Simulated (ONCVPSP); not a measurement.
**Pseudopotential generation for fluorine: ONCV, PBEsol**

Aim: build the potential from the settings below, then test how well it stands in for the atom: other configurations, scattering, ghost states and the plane-wave cutoff that it needs.

The numbers are computed with ONCVPSP 4.0.1 (PBEsol, scalar-relativistic, spin-unpolarised reference atom).

## Step 1: The design

The settings as typed:

```
element                 : fluorine (F, Z = 9)
type                    : optimised norm-conserving Vanderbilt (ONCV)
frozen core             : [He]
valence charge          : 7
reference configuration : 2s2 2p5
partial waves           : 2s: rc 0.70 bohr, ncon 4, nbas 8, qcut 7.7 1/bohr, 1 projector; 2p: rc 1.40 bohr, ncon 4, nbas 7, qcut 11.3 1/bohr, 2 projectors, debl 1.2 Ha; d scattering state at 0.02 Ha: rc 1.40 bohr, ncon 5, nbas 8, qcut 6.7 1/bohr, 2 projectors, debl 0.9 Ha
local potential         : polynomial inside 0.50 bohr (lpopt 5, dvloc0 4 Ha)
core correction         : Teter function, fcfact 5.75, rcfact 1.3
```

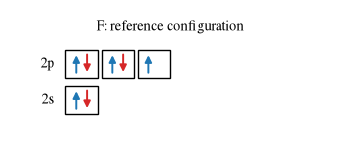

The outer shells as boxes. The arrows follow Hund's rule for the drawing; the calculation itself is spin-unpolarised.

The nodes and maxima of the atom's own shells, from an earlier all-electron run, set the scale for the radii.

All-electron outer shells of the reference configuration (PBEsol, scalar-relativistic, ld1.x):

```json
{"shell": "1s", "level (eV)": "-661.16", "outermost node (bohr)": "–", "outermost maximum (bohr)": "0.11"}
{"shell": "2s", "level (eV)": "-29.72", "outermost node (bohr)": "0.24", "outermost maximum (bohr)": "0.76"}
{"shell": "2p", "level (eV)": "-11.05", "outermost node (bohr)": "–", "outermost maximum (bohr)": "0.71"}
```

## Step 2: Generating the potential

Input file F.dat:

```
# ATOM AND REFERENCE CONFIGURATION
# atsym  z   nc   nv     iexc    psfile
  F 9.00    1    2  -116133      upf
#
#   n    l    f
    1    0    2.00
    2    0    2.00
    2    1    5.00
#
# PSEUDOPOTENTIAL AND OPTIMIZATION
# lmax
    2
#
#   l,   rc,      ep,       ncon, nbas, qcut
    0    0.70    0.00    4    8    7.70
    1    1.40    0.00    4    7   11.30
    2    1.40    0.02    5    8    6.70
#
# LOCAL POTENTIAL
# lloc, lpopt,  rc(5),   dvloc0
    4    5    0.50    4.00
#
# VANDERBILT-KLEINMAN-BYLANDER PROJECTORs
# l, nproj, debl
    0    1    2.80
    1    2    1.20
    2    2    0.90
#
# MODEL CORE CHARGE
# icmod, fcfact, rcfact
    3    5.75    1.30
#
# LOG DERIVATIVE ANALYSIS
# epsh1, epsh2, depsh
   -3.00    5.00    0.02
#
# OUTPUT GRID
# rlmax, drl
    6.00    0.01
#
# TEST CONFIGURATIONS
# ncnf
    4
# nvcnf
#   n    l    f
    2
    2    0    2.00
    2    1    4.00
#
    2
    2    0    2.00
    2    1    3.00
#
    2
    2    0    2.00
    2    1    2.00
#
    2
    2    0    2.00
    2    1    4.50
#
```

On the command line:

```bash
oncvpsp.x < F.dat > F.out
```

The output, F.out (without the consistency checks and plot data):

```text
ONCVPSP  (Optimized Norm-Conservinng Vanderbilt PSeudopotential)
scalar-relativistic version 4.0.1

#   n    l    f        energy (Ha)
    1    0    2.00    -2.4297297E+01
    2    0    2.00    -1.0922101E+00
    2    1    5.00    -4.0614829E-01

Reference configufation results
  iterations    20
  all-electron total energy (Ha)   -9.94479506D+01

Begin loop to  construct optimized pseudo wave functions
and semi-local pseudopoentials for all angular momenta

Calculating optimized projector #   1

 for l=   0

    Fraction of norm inside rc  0.269061
    Optimizing pswf for qcut=   7.71 a_B^-1,  ecut=  29.76 Ha
    Residual kinetic energy error=  1.71D-02 Ha

    Energy error per electron        Cutoff
         Ha          eV             Ha
         0.01000     0.27211       35.11
         0.00100     0.02721      272.66
         0.00010     0.00272      352.58
         0.00001     0.00027      456.69

   Wellstate for l =  1  n =  3
     eigenvalue =   0.7939
     asymptotic potential =   1.2939
     half-point radius =  3.0756

Calculating optimized projector #   1

 for l=   1

    Fraction of norm inside rc  0.747223
    Optimizing pswf for qcut=  11.29 a_B^-1,  ecut=  63.78 Ha
    Residual kinetic energy error=  4.36D-08 Ha

    Energy error per electron        Cutoff
         Ha          eV             Ha
         0.01000     0.27211       30.99
         0.00100     0.02721       39.91
         0.00010     0.00272       47.19
         0.00001     0.00027       52.97

Calculating optimized projector #   2

 for l=   1

    Fraction of norm inside rc  0.134721
    Optimizing pswf for qcut=  11.29 a_B^-1,  ecut=  63.78 Ha
    Residual kinetic energy error=  9.72D-08 Ha

    Energy error per electron        Cutoff
         Ha          eV             Ha
         0.01000     0.27211       28.96
         0.00100     0.02721       39.04
         0.00010     0.00272       47.32
         0.00001     0.00027       53.91

   Wellstate for l =  2  n =  3
     eigenvalue =   0.0200
     asymptotic potential =   0.5200
     half-point radius = 88.5425

   Wellstate for l =  2  n =  4
     eigenvalue =   0.9200
     asymptotic potential =   1.4200
     half-point radius =  5.9394

Calculating optimized projector #   1

 for l=   2

    Fraction of norm inside rc  0.000000
    Optimizing pswf for qcut=   6.69 a_B^-1,  ecut=  22.40 Ha
    Residual kinetic energy error=  4.68D-04 Ha

    Energy error per electron        Cutoff
         Ha          eV             Ha
         0.01000     0.27211        0.00
         0.00100     0.02721        0.09

Calculating optimized projector #   2

 for l=   2

    Fraction of norm inside rc  0.031161
    Optimizing pswf for qcut=   6.69 a_B^-1,  ecut=  22.40 Ha
    Residual kinetic energy error=  6.94D-05 Ha

    Energy error per electron        Cutoff
         Ha          eV             Ha
         0.01000     0.27211        4.32
         0.00100     0.02721       11.30
         0.00010     0.00272       20.17
         0.00001     0.00027       62.90

Construct Vanderbilt / Kleinmman-Bylander projectors

B matrix Hermiticity error, ll=   1
   1   2    7.1111E-05

  Orthonormal projector coefficients -2.6907E+00 -1.8596E+00

B matrix Hermiticity error, ll=   2
   1   2    6.4483E-09

  Orthonormal projector coefficients -3.4140E+01 -9.0308E+00

Model core correction analysis
  based on d2Exc/dn_idn_j

d2excae - all-electron derivatives

   -5.397148D-02   -4.678444D-02
   -4.678586D-02   -4.581558D-02

d2excps - pseudofunction derivatives with no core correction

   -5.327099D-02   -4.900677D-02
   -4.900772D-02   -4.698967D-02

rms 2nd derivative error    1.713513E-03

rmatch, rhocmatch    0.3336   16.9102

Teter function model core charge with specified parameters

d2excps - pseudofunction derivatives with core correction

   -5.198756D-02   -4.837653D-02
   -4.837716D-02   -4.651868D-02

rms 2nd derivative error    1.540879E-03

Pseudoatom total energy  -23.849563

Diagnostic tests using Vanderbilt-Kleinman-Bylander pseudopotentials
  1 or more projectors used as specified by nproj input data

   l    rcore       rmatch      e in        delta e   norm test  slope test

   0   0.7004018   0.7216675  -1.0922101  -0.0000311   0.9999995   0.9998988

   1   1.4018870   1.4444513  -0.4061483  -0.0000034   1.0000485   1.0000586
   1   1.4018870   1.4444513   0.7938517   0.0000011   1.0001242   1.0001242

   2   1.4018870   1.4444513   0.0200000   0.0000070   1.0000084   1.0000084
   2   1.4018870   1.4444513   0.9200000   0.0000217   0.9999937   0.9999937

 Testing for bound ghosts
   n   l    E NL Schr. Eq   E Basis Diag.   E Cutoff

   1   0       -1.092241       -0.975835    379.81

   2   1       -0.406152       -0.403087    113.01

 Testing for highly-localized positive-energy ghosts
       l    <radius>/rc     E Basis Diag.   E Cutoff

       2        0.396700        0.550097    173.25  WARNING - GHOST(+)

Test configuration 0

   n   l     f        eae           eps        diff
   1   0  2.0000  -24.29729709
   2   0  2.0000   -1.09221012   -1.09224122   -3.11D-05
   2   1  5.0000   -0.40614829   -0.40615173   -3.44D-06

    Total energies and differences
      AE_ref= -9.94479506D+01  AE_tst= -9.94479506D+01  dif=  0.00D+00
      PS_ref= -2.38495629D+01  PS_tst= -2.38495629D+01  dif= -7.11D-15
      PSP excitation error=  7.11D-15

Test configuration 1

   n   l     f        eae           eps        diff
   1   0  2.0000  -25.05871057
   2   0  2.0000   -1.73391728   -1.73406620   -1.49D-04
   2   1  4.0000   -1.03707069   -1.03450612    2.56D-03

    Total energies and differences
      AE_ref= -9.94479506D+01  AE_tst= -9.87380723D+01  dif=  7.10D-01
      PS_ref= -2.38495629D+01  PS_tst= -2.31405677D+01  dif=  7.09D-01
      PSP excitation error=  8.83D-04

Test configuration 2

   n   l     f        eae           eps        diff
   1   0  2.0000  -26.01773783
   2   0  2.0000   -2.48991970   -2.48757473    2.34D-03
   2   1  3.0000   -1.79621314   -1.78477559    1.14D-02

    Total energies and differences
      AE_ref= -9.94479506D+01  AE_tst= -9.73313756D+01  dif=  2.12D+00
      PS_ref= -2.38495629D+01  PS_tst= -2.17400958D+01  dif=  2.11D+00
      PSP excitation error=  7.11D-03

Test configuration 3

   n   l     f        eae           eps        diff
   1   0  2.0000  -27.15917811
   2   0  2.0000   -3.34176194   -3.33154658    1.02D-02
   2   1  2.0000   -2.66750771   -2.63614842    3.14D-02

    Total energies and differences
      AE_ref= -9.94479506D+01  AE_tst= -9.51084546D+01  dif=  4.34D+00
      PS_ref= -2.38495629D+01  PS_tst= -1.95373473D+01  dif=  4.31D+00
      PSP excitation error=  2.73D-02

Test configuration 4

   n   l     f        eae           eps        diff
   1   0  2.0000  -24.65183087
   2   0  2.0000   -1.39705573   -1.39732157   -2.66D-04
   2   1  4.5000   -0.70409978   -0.70334636    7.53D-04

    Total energies and differences
      AE_ref= -9.94479506D+01  AE_tst= -9.91719592D+01  dif=  2.76D-01
      PS_ref= -2.38495629D+01  PS_tst= -2.35737045D+01  dif=  2.76D-01
      PSP excitation error=  1.33D-04
```

It took 2.3 s on 1 thread of Intel Xeon 6975P-C, shared host.

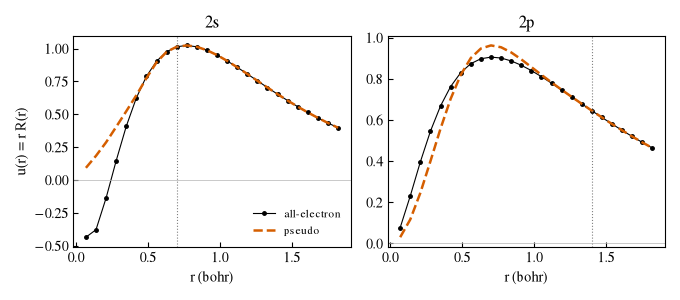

Bound waves of the atom and their pseudo partners (2s, 2p), with the matching radii dotted. The curves join 26 sampled radii.

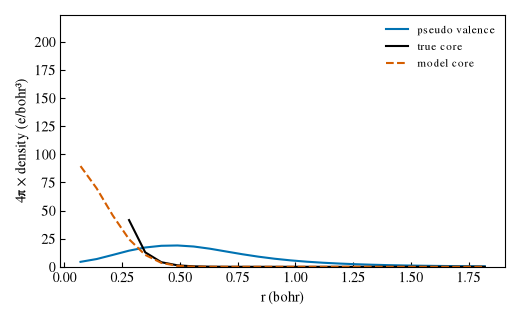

Valence density, true core and model core. The true core is left out near the nucleus, where the program caps it.

## Step 3: The configuration tests of the same run

The tests as a table, with energies relative to 2s2 2p5.

| valence configuration | charge | ΔE all-electron (eV) | error AE − PS (meV) |
| --- | --- | --- | --- |
| 2s2 2p4 | +1 | 19.317 | +24 |
| 2s2 2p3 | +2 | 57.595 | +193 |
| 2s2 2p2 | +3 | 118.084 | +743 |
| 2s2 2p4.5 | +0.5 | 7.510 | +3.6 |

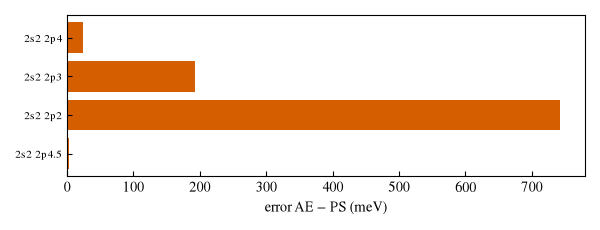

Error of the potential in each test configuration.

## Step 4: Logarithmic derivatives

Taken from the files of the generation run. The phase is arctan(r·R′/R) of the radial function R, unwrapped, with energies in Ha. A pole is an energy at which the radial function vanishes at the test radius. The pseudo phase is shifted by a multiple of π to meet the all-electron one at the reference energy. Levels narrower than the energy grid can be missing from the poles. The last column is the largest difference on the grid between −0.5 and +0.5 Ha.

| channel | radius (bohr) | reference (Ha) | poles AE | poles PS | window around the reference with phases within 0.05 rad (Ha) | largest difference near zero (rad) |
| --- | --- | --- | --- | --- | --- | --- |
| s | 0.71 | -1.09 | none | none | the whole range | 0.002 |
| p | 1.42 | -0.41 | 0.37 | 0.37 | the whole range | 0.000 |
| d | 1.42 | 0.02 | none | 0.55 | below 0.5 | 0.000 |

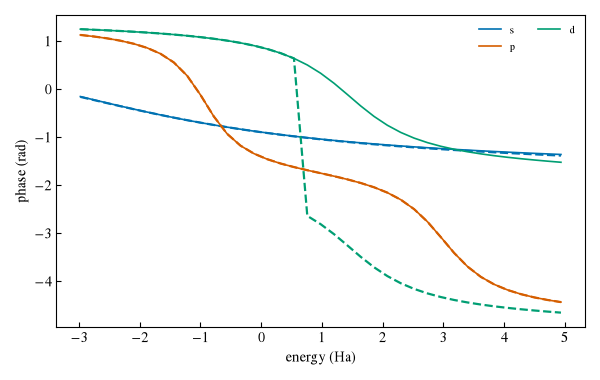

All-electron (solid) and pseudo (dashed) phases against energy.

## Step 5: Convergence and ghost test

Read off the output, the cutoffs (Ha) at which the residual kinetic energy of the hardest occupied pseudo-wave falls to 1 and 0.1 mHa per electron: 273 Ha and 353 Ha.

The program's own ghost test: no bound ghost flagged; GHOST(+) flagged for d at 15.0 eV.

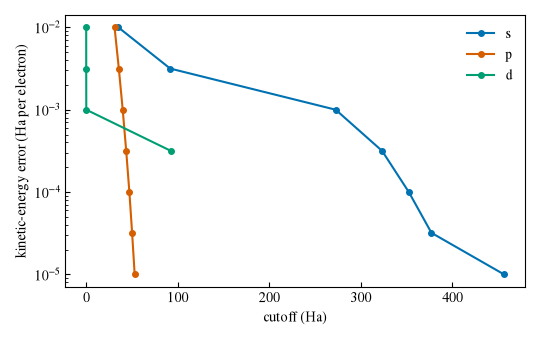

Convergence profile of the first projector's wave in each channel.

## Step 6: Results

```
                                                quantity                  value
  cutoffs for 1 and 0.1 mHa per electron, occupied waves      273 Ha and 353 Ha
                                            bound ghosts             none found
                                          GHOST(+) flags             d at 15 eV
                            largest test error (AE − PS)  +743 meV, for 2s2 2p2
largest phase difference near zero energy, channels read              0.002 rad
 rms error of d²Exc/dn², without and with the model core      1.71 and 1.54 mHa
```

**Reading.** By total energies transferability is poor: the largest error is 743 meV on 118.1 eV, for 2s2 2p2. That test lies far up in energy; among those under 40 eV, nearer to bonding, the largest error is 24 meV. By its cutoff, 273 Ha for the looser tolerance, it is very hard. At the looser tolerance the 2s wave is the slowest; 2p needs 40 Ha. The program's ghost test flags no bound state. Near zero energy the phases of the channels with partial waves agree within 0.002 rad. The pseudo curves have a pole with no partner nearby in the atom's: d at 0.55 Ha. At positive energy that is a spurious or a displaced resonance. The program also flags highly localised states, GHOST(+) (d). All of this concerns the isolated atom, not yet a solid.
